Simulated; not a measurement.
A series of calculations on CH6F2Si

**1. Relaxation**

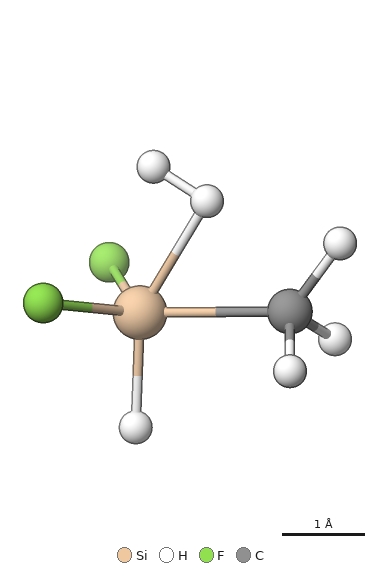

This is the input geometry for a relaxation of CH₆F₂Si (started from a transition state, displaced along its imaginary mode). Style: ball-and-stick. Shown at a tilt.

These are results of RKS PBE0-D4/def2-TZVP, not measurements.

Input file:
```yaml
crystal:
  periodic: [false, false, false]
  atoms:
    - {symbol: Si, position_ang: [-0.232021, -0.687881, -0.502815]}
    - {symbol: H, position_ang: [1.319842, -0.931385, 0.491788]}
    - {symbol: F, position_ang: [0.832553, -0.984955, -1.702830]}
    - {symbol: F, position_ang: [-0.685529, -1.984388, 0.282639]}
    - {symbol: H, position_ang: [-1.424302, -0.402818, -1.263173]}
    - {symbol: H, position_ang: [1.001839, -0.207828, 0.583508]}
    - {symbol: C, position_ang: [-0.159740, 1.015676, 0.412644]}
    - {symbol: H, position_ang: [0.584067, 1.404583, 1.141146]}
    - {symbol: H, position_ang: [-1.088741, 1.064152, 0.952102]}
    - {symbol: H, position_ang: [-0.148068, 1.714943, -0.394908]}
basis:
  gaussian: {orbitals: def2-TZVP}
hamiltonian: {xc: pbe0, dispersion: d4}
relax: {f_tol: 0.005, max_steps: 200}
```

Where does the relaxation end?

Answer. H6 moves most after the best rigid fit: 2.20 Å. By element the largest moves are H 2.20 Å, F 1.16 Å, Si 0.68 Å, C 0.45 Å. Among the contacts that change: Si1–H6 1.713 → 4.264 Å, Si1–H2 1.859 → 3.682 Å, Si1–C7 1.935 → 1.839 Å, H2–H6 0.796 → 0.747 Å. Bonds break, among them: Si1–H6 (1.71 → 4.26 Å). Among the angles between lasting bonds that change: Si1–C7–H8 130.0° → 110.7°, H5–Si1–C7 96.1° → 115.0°, F4–Si1–C7 119.8° → 109.8°. Over 54 accepted moves (61 points after the start) the energy falls by 184.6 kJ/mol. The largest force component goes from 1.4 to 0.0034 eV/Å. The line search rejected the trial steps at points 15, 26, 28, 42, 48, 50, 60 of the run, counted from 0. The forces were under the threshold at step 47 (counted from 0), but the run went on from there. The run took of the order of 6 core-minutes on a shared host.

Step by step:

| step | E − E(0), kJ/mol | largest force component, eV/Å | note |
| --- | --- | --- | --- |
| 0 | 0.00 | 1.3630 |  |
| 1 | -73.06 | 1.6130 |  |
| 2 | -111.76 | 1.8230 |  |
| 3 | -143.32 | 0.7215 |  |
| 4 | -161.16 | 0.4042 |  |
| 5 | -171.09 | 0.3231 |  |
| 6 | -177.72 | 0.2329 |  |
| 7 | -181.20 | 0.1668 |  |
| 8 | -182.68 | 0.1944 |  |
| 9 | -183.36 | 0.2609 |  |
| 10 | -183.70 | 0.1794 |  |
| 13 | -184.25 | 0.0817 |  |
| 15 | -182.54 | 0.8465 | rejected |
| 18 | -184.39 | 0.0284 |  |
| 21 | -184.42 | 0.0159 |  |
| 23 | -184.43 | 0.0532 |  |
| 26 | -184.44 | 0.0562 | rejected |
| 29 | -184.46 | 0.0125 |  |
| 31 | -184.47 | 0.0208 |  |
| 34 | -184.50 | 0.0297 |  |
| 37 | -184.52 | 0.0196 |  |
| 40 | -184.53 | 0.0132 |  |
| 42 | -184.51 | 0.0794 | rejected |
| 45 | -184.55 | 0.0247 |  |
| 48 | -184.11 | 0.2844 | rejected |
| 50 | -184.56 | 0.0493 | rejected |
| 53 | -184.59 | 0.0136 |  |
| 56 | -184.60 | 0.0442 |  |
| 58 | -184.61 | 0.0041 |  |
| 61 | -184.62 | 0.0034 |  |

Final geometry:

```xyz
10

Si   -0.5719   -0.4222   -1.0252
H     1.3949   -1.2598    1.9723
F     0.1927   -0.3352   -2.4170
F    -0.0051   -1.7047   -0.2712
H    -1.9991   -0.6710   -1.3134
H     1.7090   -0.8994    2.5460
C    -0.2325    1.0866   -0.0293
H     0.8403    1.2058    0.1388
H    -0.7266    1.0234    0.9432
H    -0.6020    1.9766   -0.5442
```

The end point in the same view:

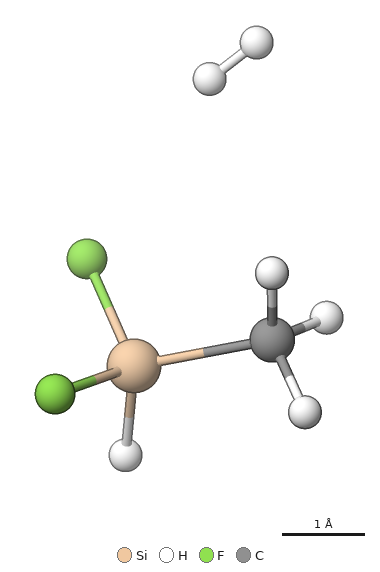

**2. Relaxation**

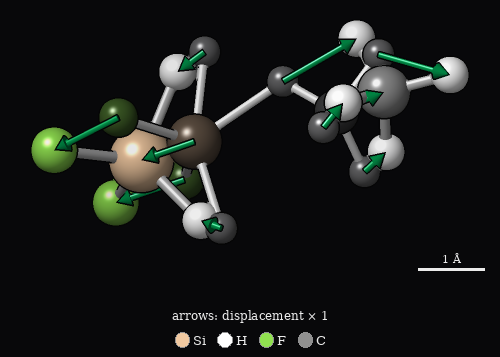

A relaxation of CH$_{6}$F$_{2}$Si (started from a transition state, displaced along its imaginary mode). The starting structure is drawn faded, the final one solid; green arrows show the displacements, at their true length. The two geometries are superimposed by the best rigid fit.

The picture is a ball-and-stick view, seen at a tilt.

Computed with RKS PBE0-D4/def2-TZVP. Settings: force threshold 0.005 eV/Å; at most 200 steps.

Describe the change and its energy.

Over 21 geometry steps the energy falls by 52.7 kcal/mol. Largest force component: 1.8 eV/Å at the start, 0.0018 eV/Å at the end. An H atom moves most after the best rigid fit: 1.31 Å. By element the largest moves are H 1.31 Å, F 1.16 Å, Si 0.89 Å, C 0.80 Å. Near-neighbour distances that change, for instance: H–Si 1.633 → 3.802 Å, C–Si 2.322 → 3.991 Å, H–Si 1.539 → 1.474 Å, F–Si 1.622 → 1.586 Å. Bonds break, among them: H–Si (1.63 → 3.80 Å). Bond angles that change, for instance: H–Si–H 157.4° → 114.8°, F–Si–F 127.5° → 107.9°, H–Si–F 91.6° → 108.5°. The run took about 120 core-seconds on a shared host.

**3. Reaction**

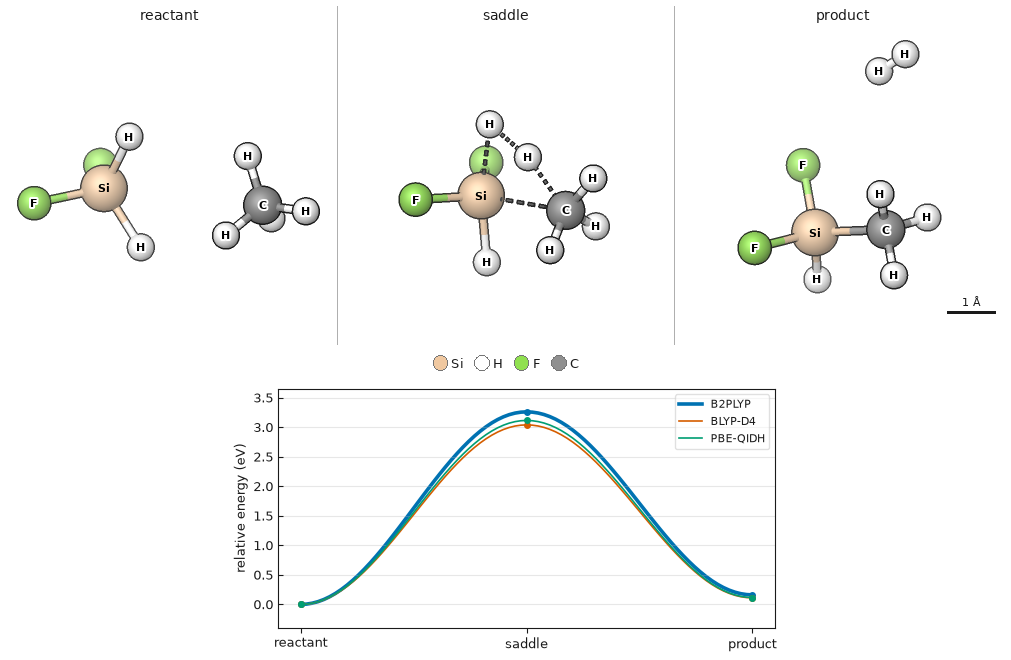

A reaction step of CH$_{6}$F$_{2}$Si, with its energy diagram. A ball-and-stick model, seen at a tilt. Dashed sticks mark bonds that form or break.

Stationary points at PBE0-D4/def2-TZVP, single-point energies with B2PLYP, BLYP-D4, PBE-QIDH (def2-TZVPP where no basis is named). The energies are electronic, without zero-point or thermal terms, and both ends are the minima reached downhill from the saddle, with any fragments still in contact.

What happens, and what does it cost?

Answer. Counted by bonded pieces, the reactant holds CH₄ + SiH₂F₂ and the product holds CH₄F₂Si + H₂. From the reactant over the saddle to the product, bonds form: C–Si (3.99 → 2.13 → 1.84 Å), H–H (2.88 → 1.11 → 0.75 Å). Bonds break: H–Si (1.47 → 1.66 → 3.68 Å), C–H (1.09 → 1.39 → 3.79 Å). The saddle has one imaginary mode, 1432i cm⁻¹. With B2PLYP the barrier is 3.26 eV from the reactant and 3.10 eV from the product, and the product lies 0.16 eV above the reactant.

| level | barrier from the reactant (eV) | barrier from the product (eV) | the product less the reactant (eV) |
| --- | --- | --- | --- |
| B2PLYP | 3.26 | 3.10 | 0.16 |
| BLYP-D4 | 3.04 | 2.93 | 0.11 |
| PBE-QIDH | 3.12 | 3.00 | 0.12 |

Limits of the set-up: the start holds two separate molecules, 2.9 Å apart at their closest, whose relative position is a soft coordinate.
